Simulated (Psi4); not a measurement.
## InH₃: single-point calculation

System: InH₃, SMILES [H][In]([H])[H].
Method: CASSCF/def2-SV(P), RHF (Psi4 1.11).

The geometry comes from this level: GFN2-xTB.

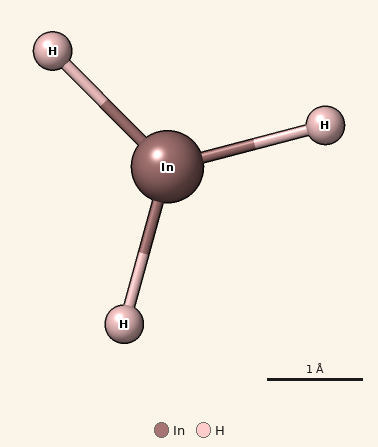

Figure 1. The structure as given in the input (ball-and-stick view, seen on its broad side). Sticks mark near contacts.

### Input (job.inp)
```
memory 0.2 GB

molecule {
  0 1
  In     0.000640    -0.000740    -0.000540
  H      1.718930    -0.027790     0.013510
  H     -0.834510     1.501400    -0.017780
  H     -0.885060    -1.472880     0.004810
  units angstrom
  symmetry c1
}

set basis def2-SV(P)
set scf_type pk
set restricted_docc [10]
set mcscf_type conv
set mcscf_algorithm ts
set mcscf_maxiter 40
set active [4]
set nat_orbs true
set mcscf_r_convergence 0.0001
set mcscf_e_convergence 1e-06

e_tot, wfn = energy("casscf", return_wfn=True)
```

Command:
```bash
psi4 -i job.inp -o job.out -n 1
```

### Log
```
Psi4 1.11 release
```

### Outcome

```csv
quantity,value
outcome,refused by the program
hardware,"1 thread of AMD EPYC (Zen 5), 16 GiB of memory available, shared host"
```

### What went wrong

Some settings of this run were drawn to be unusual or wrong (memory_mb set to 200). The program refused the input: “psi4.driver.p4util.exceptions.ValidationError: set_memory(): Requested 1.91e+02 MiB (2e+02 MB); minimum 250 MiB (263 MB). Please, sir, I want some more.”

Run time: the Psi4 run behind this (4 atoms in its input) lasted 0.5 s of wall time on one thread of AMD EPYC 9R45 (Zen 5). The machine was shared with other jobs, which can slow a run.
